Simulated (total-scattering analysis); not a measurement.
# Heating bcc W: what happens to the pair distribution function

432 atoms of bcc W were heated step by step at zero pressure. The method: classical molecular dynamics, EAM W potential (Zhou et al., Acta Mater. 49, 4005 (2001)). On the left stands the X-ray G(r) at three temperatures, each an average over 5.2 ps, on the right the mean square displacement along one direction. The run at 4900 K is left out, neither a sound crystal nor a full liquid.

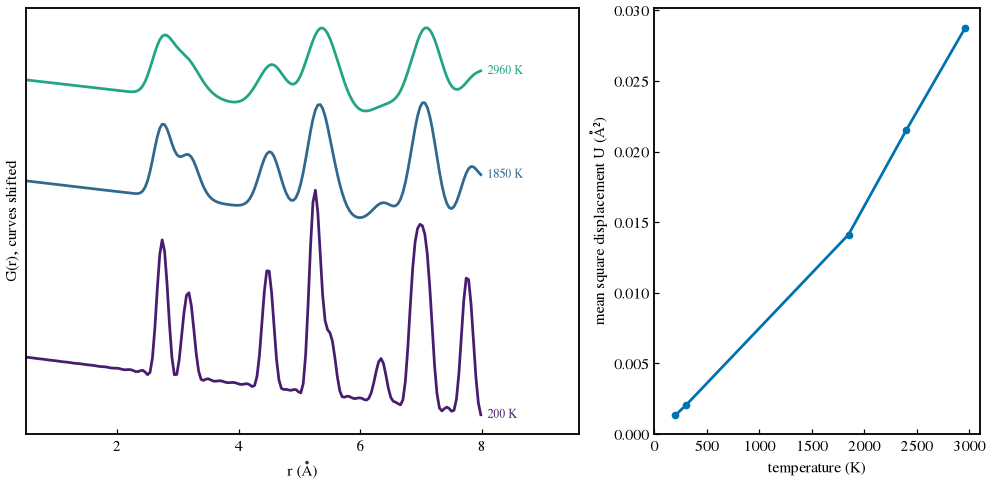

The peaks of G(r) are the distances between atoms; small ripples between them can come from the limited range of Q. Heating makes them wider and lower, since every atom swings further: U of W grows from 0.0013 Å² at 200 K to 0.029 Å² at 2960 K. Over that range T rises 14.8-fold and U 21.6-fold, more than in proportion, since the vibrations aren't quite harmonic. The motion is classical, so U goes to zero with the temperature; real atoms keep their zero-point motion. None of the runs shown melted in its few picoseconds. A small perfect crystal without a surface can be heated well beyond its melting point before it melts.

Unless a measurement is named, the values are calculated.

Measured cost: 45 s on 1 thread of Arm Neoverse V1, shared host (LAMMPS, dynamics of 29002 steps in all, W, 432 atoms).
